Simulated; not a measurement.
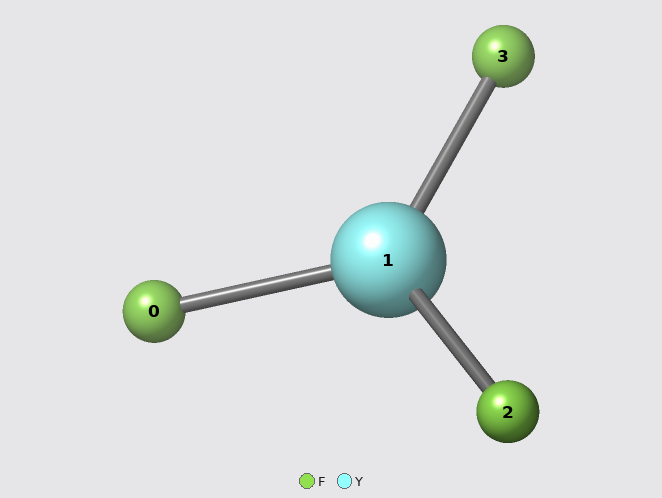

The structure as it stands in the input. Atoms are numbered from 0, in the order of the input.

Input:

```yaml
crystal:
  periodic: [false, false, false]
  atoms:
    - {symbol: F, position_ang: [-0.073177, 0.429801, 1.939565]}
    - {symbol: Y, position_ang: [0.013555, -0.015191, -0.004874]}
    - {symbol: F, position_ang: [0.817599, -1.743438, -0.598959]}
    - {symbol: F, position_ang: [-0.702477, 1.268527, -1.356031]}
basis:
  gaussian: {orbitals: def2-SVP}
hamiltonian: {xc: {name: BLYP}, dispersion: d4}
md: {timestep: 1 fs, n_steps: 50, ensemble: nvt_nose_hoover, temperature: 300, initial_velocities: maxwell_boltzmann, seed: 758}
```

Command:

```sh
dft run in.yaml --threads 2 --pin off --events-out ev --progress --plain --max-ram 32768MiB --backend cpu
```

What the program printed (its end):

```
mean field -9192.71409622 eV, -337.8260119907 hartree, gradient 2.4e-5 eV, S^2 0.000000; 1 other end points of the search recorded, 0 dependent functions left out
the calculation of the forces begins
reference -9192.71443159 eV, -337.8260243154 hartree; 19, 19 occupied and 54, 54 virtual orbitals, 733 factors
md step    50: t =    50.00 fs  T =   217.7 K  F+E_penalty+E_count = -9192.84299755 eV  E_kin = 0.056285 eV  conserved = -9192.79052084 eV  (27 SCF iters)
Total energy: -9192.84333292 eV, -337.8307613520 hartree
Atom 0 at     0.008935     0.459390     1.915099 Å, force    -0.016004     0.087476     0.214104 eV/Å
Atom 1 at    -0.039785    -0.036754    -0.022031 Å, force     0.334931    -0.837588     0.683480 eV/Å
Atom 2 at     0.915857    -1.733442    -0.545797 Å, force    -0.012489     0.022829    -0.112702 eV/Å
Atom 3 at    -0.633236     1.329852    -1.304438 Å, force    -0.306438     0.727284    -0.784882 eV/Å
Dipole moment:    -0.246202    -0.072155    -0.072501 e Å
```

The run converged.

Time and hardware: the run behind this (4 atoms in its input) took 72 s on 2 threads (processor not recorded). The program was a development build.
